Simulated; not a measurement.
## Geometry relaxation, with input and output: Mn5Ge3 (part 1 of 3)

The run: geometry relaxation of Mn5Ge3 (Pm-3m, 8 atoms in the cell). Method and program: DFT PBE, scalar-relativistic, plane waves, PAW, spin-polarised.

The structure was made by a generator, so it may or may not be a known phase. Figures and captions count atoms from 1; the log counts them from 0 in places.

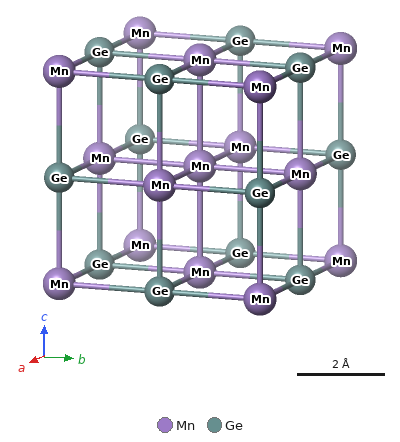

Fig. 1: The input geometry (ball-and-stick view of the cell of the calculation, seen slightly off an axis). An atom can appear more than once, as a periodic image. Near neighbours in the periodic cell (some may lie outside the picture): Mn has 4 Ge at 2.50 Å and 2 Mn at 2.50 Å; Mn has 6 Ge at 2.50 Å; Mn has 6 Mn at 2.50 Å; Ge has 6 Mn at 2.50 Å.

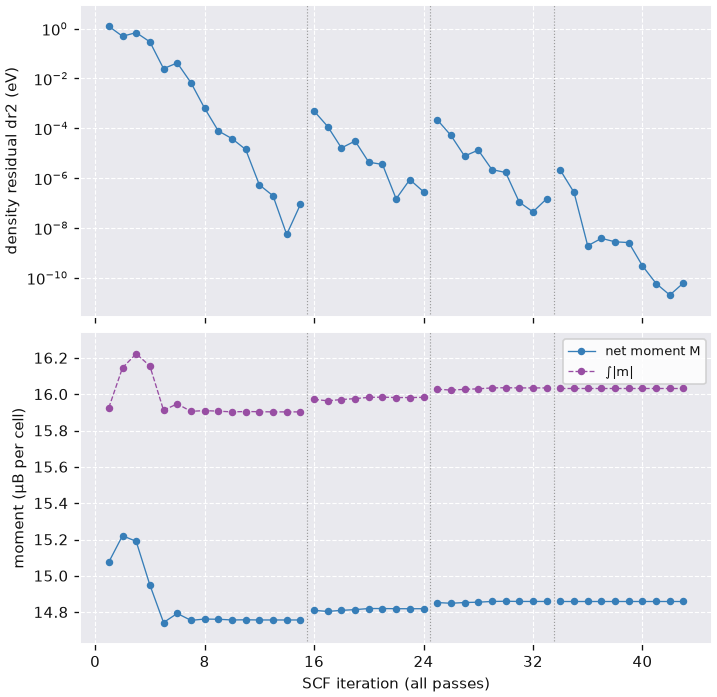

Fig. 2: Convergence of the self-consistent field: density residual dr2 and magnetic moment against the SCF iteration. The dotted lines part the SCF passes of the relaxation: geometry steps, rejected trials and re-solves on a re-selected basis. The passes take 15, 9, 9 and 10 iterations. The net moment goes from 15.1 to 14.9 μB per cell.

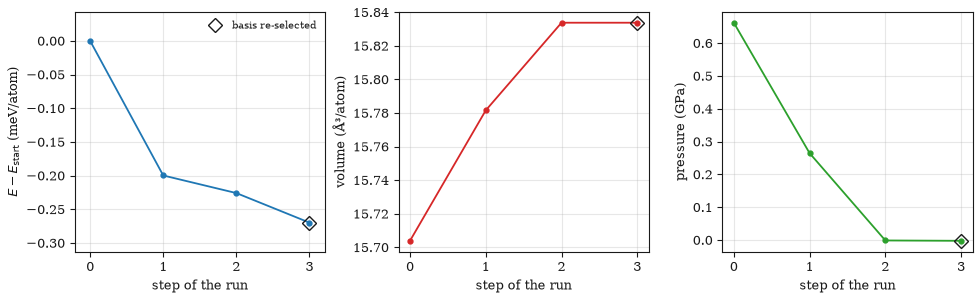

Fig. 3: Progress of the relaxation, step by step (the first geometry is step 0 here and step 1 in the log). The atoms keep their places relative to the cell (all moves are under 0.005 Å). Cell: a = b = c 5.008 → 5.022 Å (+0.3 %). Volume +0.8 %. Among the contacts that change: Mn1–Mn5 2.504 → 2.511 Å, Mn1–Ge7 2.504 → 2.511 Å. The space group stays Pm-3m (No. 221). Over 2 geometry steps the energy falls by 0.2 meV per atom. All forces vanish by symmetry, so only the cell relaxes. Pressure: 0.66 GPa at the start and 0.00 GPa at the end. A last SCF at the same geometry on a re-selected plane-wave basis shifts the energy by next to nothing (0.0 meV per atom). (Atoms are counted from 1 in the order of the input.)

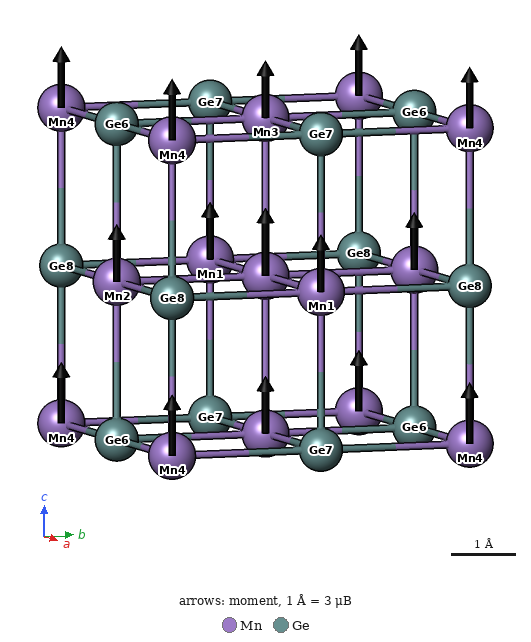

Fig. 4: Magnetic moments of the sites as black arrows (ball-and-stick view of the cell of the calculation, seen slightly off an axis; atoms are numbered from 1 in the order of the input); small moments hardly show. The run is collinear, so the axis drawn is arbitrary. Site moments: Mn5 (3.26 μB); Mn4 (2.94 μB); Mn1, Mn2, Mn3 (2.76 μB); all 3 Ge atoms (−0.11 μB). They are counted near the atoms and needn't add up to the moment of the cell.

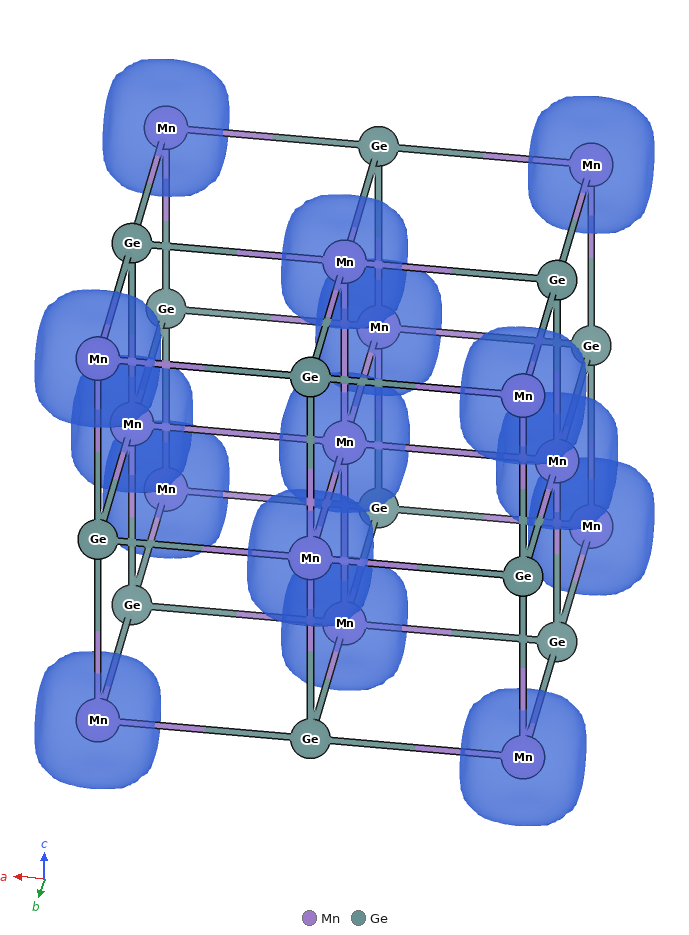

Fig. 5: Isosurfaces of the spin density (up minus down) at +0.3 (blue) and −0.3 e/Å³ (red), seen at an oblique angle. Sticks mark near contacts. The outline is the cell set on symmetry axes. The cell of the calculation (8 atoms) carries 14.9 μB net. Only one sign reaches the isovalue. Core electrons are frozen (PAW), so the fields are smoothed inside the atomic spheres.

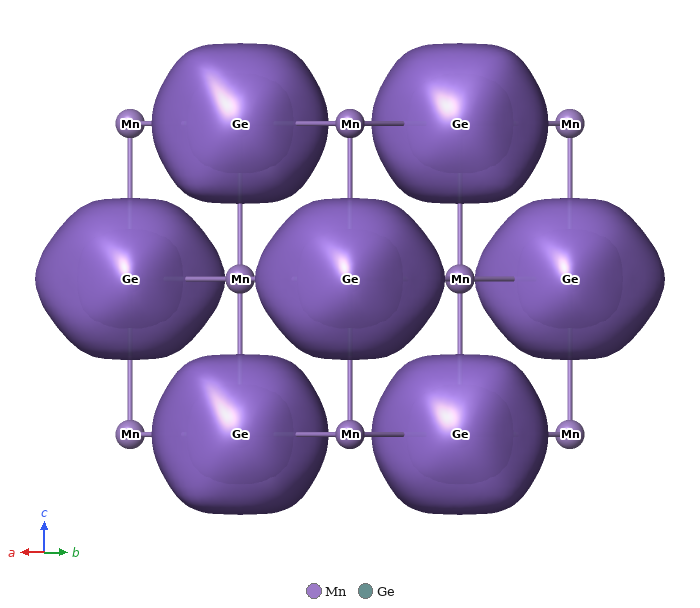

Fig. 6: Isosurface of the electron localisation function at 0.4 (purple), seen along [110]. Only the valence region is drawn (cores and ρ < 0.01 e/Å³ removed). Sticks mark near contacts. The outline is the cell set on symmetry axes. Along the contacts the grid gives the following. Mn–Mn (2.51 Å): the ELF is about 0.35 at the midpoint; no localised pair between them. Mn–Ge (2.51 Å): the ELF is about 0.45 at the midpoint (no shared electron pair).

These pictures come from the run below.

### Input
```yaml
crystal:
  lattice:
    - [5.0084003914, 0.0, 0.0]
    - [0.0, 5.0084003914, 0.0]
    - [0.0, 0.0, 5.0084003914]
  atoms:
    - { symbol: Mn, position: [0.0, 0.5, 0.5], spin: 3.13 }
    - { symbol: Mn, position: [0.5, 0.0, 0.5], spin: 3.13 }
    - { symbol: Mn, position: [0.5, 0.5, 0.0], spin: 3.13 }
    - { symbol: Mn, position: [0.0, 0.0, 0.0], spin: 3.13 }
    - { symbol: Mn, position: [0.5, 0.5, 0.5], spin: 3.13 }
    - { symbol: Ge, position: [0.5, 0.0, 0.0] }
    - { symbol: Ge, position: [0.0, 0.5, 0.0] }
    - { symbol: Ge, position: [0.0, 0.0, 0.5] }
basis:
  ecutwfc: 420
kpoints:
  mp_grid: { grid: [8, 8, 8] }
hamiltonian:
  xc: pbe
scf:
  occupations: { method: gaussian, width: 0.1 }
output:
  forces: true
  stress: true
  eigenvalues: true
  populations: true
  write_density: true
  write_potential: true
  elf: true
  volumetric_format: npy
magnetization:
  spin_polarized: true
relax:
  adjacent_minimum: "off"
  f_tol: 0.01
  max_steps: 80
  cell: { stress_tol: 0.05 }
```

Command:
```bash
dft run input.yaml --threads 1 --pin off --max-ram 2560MiB --backend cpu --events-out ev --progress --plain --runs-dir out
```

### Output
```
Engine: dft, x86_64-unknown-linux-gnu
Pseudopotentials: kind: paw
Pseudopotential: Mn, paw, valence charge 15, recommended cutoff 420 eV (normal), Mn.paw
Pseudopotential: Ge, paw, valence charge 14, recommended cutoff 420 eV (normal), Ge.paw
Functional definition: PBE
  parameter kappa = 0.804
  parameter beta = 0.06672455060314922
  exchange = pbe_x(kappa = kappa, mu = beta*pi^2/3)
  correlation = pbe_c(beta = beta)
Crystal: 8 atoms, lattice volume = 125.631 Å³
Basis set: ecut = 420 eV, 2517 PW (Γ), exchange–correlation on 72×72×72 points (8 copies of the dense FFT grid, shifted against one another)
Bands: 80, of which v1, the nominal top of the filled ones, is band 59 counted from 1 (58 counted from 0)
Symmetry: 48 space group operations
Space group: Pm-3m (ITA 221), of the structure as read, at distance tolerance 5.0e-5 Å
Magnetic group: BNS 221.92 (UNI 1594), of the structure as read, at distance tolerance 5.0e-5 Å
k-points: 35 of 512
Non-local potential: Mn, projectors of the file, l = 0: 3, l = 1: 2, l = 2: 3, l = 3: 1
Non-local potential: Ge, projectors of the file, l = 0: 2, l = 1: 2, l = 2: 3, l = 3: 1
PAW form: soft (Blöchl's): semilocal exchange-correlation on the pseudo side does not see the compensation charge
PAW one-centre angular grid: Mn, 590 points (default); XC on 64 Gauss nodes
PAW one-centre angular grid: Ge, 590 points (default); XC on 64 Gauss nodes
Initial density: superposition of atomic densities (chi_scale 0.1, normalization cell)
Starting moments: Σ|m| = 15.65 μB on 5 of 8 sites
Initial wavefunctions: pseudopotential atomic-orbital guess
Functional: x = pbe(κ = 0.804, μ = 0.2195149727645171), c = pbe(β = 0.06672455060314922)
iter 1 solved again at ethr=1.04e-3 eV; its pass at ethr=3.10e-3 eV (dr2=1.22e0 eV) is discarded
SCF iter   1: F=—  HF=-32371.876352 eV  |F-HF|=—  |Δ(HF+E_count)|=         —  Δρ=2.93e-2 (↑2.06e-2 ↓2.93e-2)  dr2=1.23e0  dr2_m=4.24e-1  M=15.076 μB ∫|m|=15.926 μB  β_m=0.30  ethr=1.04e-3  ⟨swp⟩=1.7  Hψ=23409  notcnv=0
Mixer restart at iter 1: flushing history
preconditioner: auto → Kerker (q_TF=auto, 2.696 Å⁻¹)  [metal: Δε(μ)=0.010 eV  Ē_g=14.646 eV  σ=0.100 eV  W_gap=0.06  n_scr=32 (ndim 8)  ℏωp=29.1 eV  f_vac=0.000  D(μ)=8.47/eV (n_scr^D=80)]
spin=Collinear: Kerker preconditioning applied to the charge; magnetization (m = ρ↑ − ρ↓) channel mixes plain (no charge-response kernel on spin).
SCF iter   2: F=—  HF=-32372.248225 eV  |F-HF|=—  |Δ(HF+E_count)|=   3.72e-1  Δρ=1.92e-2 (↑1.92e-2 ↓1.89e-2)  dr2=4.89e-1  dr2_m=3.13e-1  M=15.221 μB ∫|m|=16.146 μB  β_m=0.46  ethr=1.04e-3  ⟨swp⟩=2.1  Hψ=7763  notcnv=0
SCF iter   3: F=—  HF=-32373.900200 eV  |F-HF|=—  |Δ(HF+E_count)|=    1.65e0  Δρ=1.73e-2 (↑1.73e-2 ↓1.25e-2)  dr2=6.87e-1  dr2_m=1.33e-1  M=15.190 μB ∫|m|=16.223 μB  β_m=0.73  ethr=4.18e-4  ⟨swp⟩=2.0  Hψ=7412  notcnv=0  defer=394
SCF iter   4: F=—  HF=-32375.512349 eV  |F-HF|=—  |Δ(HF+E_count)|=    1.61e0  Δρ=7.64e-3 (↑5.75e-3 ↓7.64e-3)  dr2=2.93e-1  dr2_m=8.24e-3  M=14.950 μB ∫|m|=16.156 μB  β_m=0.86  ethr=4.18e-4  ⟨swp⟩=2.6  Hψ=9864  notcnv=0  defer=572
SCF iter   5: F=—  HF=-32375.531038 eV  |F-HF|=—  |Δ(HF+E_count)|=         —  Δρ=8.23e-3 (↑8.23e-3 ↓4.08e-3)  dr2=2.46e-2  dr2_m=3.86e-2  M=14.743 μB ∫|m|=15.912 μB  β_m=0.86  ethr=2.51e-4  ⟨swp⟩=2.1  Hψ=8656  notcnv=0  defer=570
Mixer restart at iter 5: flushing history
SCF iter   6: F=—  HF=-32375.532947 eV  |F-HF|=—  |Δ(HF+E_count)|=   1.91e-3  Δρ=3.39e-3 (↑3.39e-3 ↓3.17e-3)  dr2=4.17e-2  dr2_m=1.72e-3  M=14.793 μB ∫|m|=15.947 μB  β_m=0.77  ethr=2.11e-5  ⟨swp⟩=2.0  Hψ=10763  notcnv=0  defer=566
SCF iter   7: F=—  HF=-32375.528745 eV  |F-HF|=—  |Δ(HF+E_count)|=   4.20e-3  Δρ=3.35e-3 (↑3.35e-3 ↓1.06e-3)  dr2=6.73e-3  dr2_m=4.50e-3  M=14.755 μB ∫|m|=15.906 μB  β_m=0.81  ethr=2.11e-5  ⟨swp⟩=2.0  Hψ=10456  notcnv=0  defer=566
SCF iter   8: F=—  HF=-32375.527226 eV  |F-HF|=—  |Δ(HF+E_count)|=   1.52e-3  Δρ=9.99e-4 (↑9.99e-4 ↓5.81e-4)  dr2=6.34e-4  dr2_m=5.39e-4  M=14.762 μB ∫|m|=15.910 μB  β_m=0.73  ethr=5.75e-6  ⟨swp⟩=2.0  Hψ=9081  notcnv=0  defer=566
SCF iter   9: F=—  HF=-32375.526604 eV  |F-HF|=—  |Δ(HF+E_count)|=   6.22e-4  Δρ=3.21e-4 (↑3.21e-4 ↓1.55e-4)  dr2=7.78e-5  dr2_m=4.27e-5  M=14.761 μB ∫|m|=15.907 μB  β_m=0.79  ethr=5.42e-7  ⟨swp⟩=2.0  Hψ=8322  notcnv=0  defer=566
SCF iter  10: F=—  HF=-32375.526643 eV  |F-HF|=—  |Δ(HF+E_count)|=   3.99e-5  Δρ=1.46e-4 (↑1.46e-4 ↓9.92e-5)  dr2=3.81e-5  dr2_m=7.77e-6  M=14.757 μB ∫|m|=15.903 μB  β_m=0.90  ethr=6.65e-8  ⟨swp⟩=2.0  Hψ=9517  notcnv=0  defer=567
SCF iter  11: F=—  HF=-32375.526650 eV  |F-HF|=—  |Δ(HF+E_count)|=   6.78e-6  Δρ=7.51e-5 (↑7.51e-5 ↓4.50e-5)  dr2=1.40e-5  dr2_m=6.72e-7  M=14.758 μB ∫|m|=15.905 μB  β_m=0.76  ethr=3.26e-8  ⟨swp⟩=2.1  Hψ=7987  notcnv=0  defer=567
SCF iter  12: F=—  HF=-32375.526649 eV  |F-HF|=—  |Δ(HF+E_count)|=   9.32e-7  Δρ=1.71e-5 (↑1.48e-5 ↓1.71e-5)  dr2=5.33e-7  dr2_m=1.44e-7  M=14.757 μB ∫|m|=15.904 μB  β_m=0.87  ethr=1.19e-8  ⟨swp⟩=2.0  Hψ=9516  notcnv=0  defer=567
SCF iter  13: F=—  HF=-32375.526650 eV  |F-HF|=—  |Δ(HF+E_count)|=   2.20e-7  Δρ=6.49e-6 (↑6.49e-6 ↓5.91e-6)  dr2=1.93e-7  dr2_m=1.65e-9  M=14.757 μB ∫|m|=15.903 μB  β_m=0.93  ethr=4.55e-10  ⟨swp⟩=2.0  Hψ=8282  notcnv=0  defer=567
SCF iter  14: F=—  HF=-32375.526650 eV  |F-HF|=—  |Δ(HF+E_count)|=  4.33e-10  Δρ=2.51e-6 (↑2.51e-6 ↓9.66e-7)  dr2=5.40e-9  dr2_m=2.05e-9  M=14.757 μB ∫|m|=15.903 μB  β_m=0.88  ethr=1.65e-10  ⟨swp⟩=2.0  Hψ=6855  notcnv=0  defer=567
SCF iter  15: F=-32375.526649 eV  HF=-32375.526650 eV  |F-HF|=7.96e-8  |Δ(HF+E_count)|=   5.71e-9  Δρ=4.82e-6 (↑3.34e-6 ↓4.82e-6)  dr2=8.65e-8  dr2_m=1.24e-9  M=14.757 μB ∫|m|=15.903 μB  ethr=4.62e-12  ⟨swp⟩=9.5  Hψ=33689  notcnv=0
SCF 1 converged in 15 iterations: F = -32375.526649 eV  dr2 = 8.65e-8
  greatest PAW one-centre occupation: 1.002 electrons in one spin orbital (limit 2), on the Mn atom at site 4 (counted from 0), in its partial waves of l = 1
relax step   1: F+E_penalty+E_count = -32375.52664949 eV  Δ(F+E_penalty+E_count) = +0.000e0 eV  max|allowed force component| = 4.059e-28 eV/Å  Δτ_max = 0.0000 Å  P = +0.662 GPa  Ω = 125.631 Å³  (15 SCF iters, dr2 threshold 1.00e-7 eV, accepted)
Crystal: 8 atoms, lattice volume = 126.253 Å³
Initial density: handed on by an earlier stage of this run
Starting moments: Σ|m| = 15.65 μB on 5 of 8 sites; this step starts from the density that it was given
Initial wavefunctions: those handed on with the density
iter 1 solved again at ethr=3.98e-7 eV; its pass at ethr=3.10e-3 eV (dr2=4.65e-4 eV) is discarded
SCF iter   1: F=—  HF=-32375.527864 eV  |F-HF|=—  |Δ(HF+E_count)|=         —  Δρ=1.24e-3 (↑1.24e-3 ↓6.33e-4)  dr2=4.89e-4  dr2_m=9.84e-4  M=14.810 μB ∫|m|=15.972 μB  β_m=0.65  ethr=3.98e-7  ⟨swp⟩=2.0  Hψ=22105  notcnv=0
preconditioner: auto → Kerker (q_TF=auto, 2.290 Å⁻¹)  [metal: Δε(μ)=0.003 eV  Ē_g=14.982 eV  σ=0.100 eV  W_gap=0.02  n_scr=26 (ndim 8)  ℏωp=29.0 eV  f_vac=0.000  D(μ)=6.03/eV (n_scr^D=56)]
spin=Collinear: Kerker preconditioning applied to the charge; magnetization (m = ρ↑ − ρ↓) channel mixes plain (no charge-response kernel on spin).
SCF iter   2: F=—  HF=-32375.527906 eV  |F-HF|=—  |Δ(HF+E_count)|=   4.22e-5  Δρ=3.20e-4 (↑1.36e-4 ↓3.20e-4)  dr2=1.16e-4  dr2_m=3.10e-5  M=14.804 μB ∫|m|=15.964 μB  β_m=0.49  ethr=3.98e-7  ⟨swp⟩=2.0  Hψ=9382  notcnv=0
SCF iter   3: F=—  HF=-32375.528064 eV  |F-HF|=—  |Δ(HF+E_count)|=   1.58e-4  Δρ=2.27e-4 (↑2.05e-4 ↓2.27e-4)  dr2=1.61e-5  dr2_m=5.24e-5  M=14.810 μB ∫|m|=15.971 μB  β_m=0.68  ethr=9.87e-8  ⟨swp⟩=2.0  Hψ=9384  notcnv=0
SCF iter   4: F=—  HF=-32375.528215 eV  |F-HF|=—  |Δ(HF+E_count)|=   1.52e-4  Δρ=8.75e-5 (↑5.73e-5 ↓8.75e-5)  dr2=3.05e-5  dr2_m=1.04e-6  M=14.814 μB ∫|m|=15.976 μB  β_m=0.84  ethr=1.38e-8  ⟨swp⟩=2.0  Hψ=8231  notcnv=0
SCF iter   5: F=—  HF=-32375.528246 eV  |F-HF|=—  |Δ(HF+E_count)|=   3.10e-5  Δρ=7.56e-5 (↑7.56e-5 ↓3.14e-5)  dr2=4.30e-6  dr2_m=2.30e-6  M=14.820 μB ∫|m|=15.983 μB  β_m=0.80  ethr=1.38e-8  ⟨swp⟩=2.0  Hψ=9723  notcnv=0
SCF iter   6: F=—  HF=-32375.528242 eV  |F-HF|=—  |Δ(HF+E_count)|=   4.52e-6  Δρ=4.43e-5 (↑4.43e-5 ↓2.41e-5)  dr2=3.51e-6  dr2_m=2.68e-7  M=14.820 μB ∫|m|=15.984 μB  β_m=0.90  ethr=3.67e-9  ⟨swp⟩=2.0  Hψ=9739  notcnv=0
SCF iter   7: F=—  HF=-32375.528248 eV  |F-HF|=—  |Δ(HF+E_count)|=   5.88e-6  Δρ=1.22e-5 (↑1.22e-5 ↓9.07e-6)  dr2=1.46e-7  dr2_m=1.11e-7  M=14.819 μB ∫|m|=15.982 μB  β_m=0.95  ethr=3.00e-9  ⟨swp⟩=2.0  Hψ=9614  notcnv=0
SCF iter   8: F=—  HF=-32375.528248 eV  |F-HF|=—  |Δ(HF+E_count)|=   1.34e-7  Δρ=1.46e-5 (↑1.00e-5 ↓1.46e-5)  dr2=8.63e-7  dr2_m=2.26e-8  M=14.819 μB ∫|m|=15.982 μB  β_m=0.84  ethr=1.25e-10  ⟨swp⟩=2.0  Hψ=9376  notcnv=0
SCF iter   9: F=-32375.528247 eV  HF=-32375.528248 eV  |F-HF|=2.59e-7  |Δ(HF+E_count)|=   8.66e-8  Δρ=7.28e-6 (↑6.29e-6 ↓7.28e-6)  dr2=2.80e-7  dr2_m=3.37e-9  M=14.819 μB ∫|m|=15.983 μB  ethr=1.25e-10  ⟨swp⟩=5.0  Hψ=30008  notcnv=0
SCF 2 converged in 9 iterations: F = -32375.528247 eV  dr2 = 2.80e-7
relax step   2: F+E_penalty+E_count = -32375.52824739 eV  Δ(F+E_penalty+E_count) = -1.598e-3 eV  max|allowed force component| = 5.338e-29 eV/Å  Δτ_max = 0.0000 Å  P = +0.265 GPa  Ω = 126.253 Å³  energy of the carried Pulay correction = -1.992e-4 eV  (9 SCF iters, dr2 threshold 8.00e-7 eV, accepted)
Crystal: 8 atoms, lattice volume = 126.670 Å³
iter 1 solved again at ethr=1.81e-7 eV; its pass at ethr=3.10e-3 eV (dr2=2.11e-4 eV) is discarded
```

Time and hardware: the PBE cell relaxation behind this (8 atoms in its input) took 76 s on one thread of AMD EPYC 9R45 (Zen 5), with a peak memory of 0.87 GiB. The host was shared, and the program was a development build.
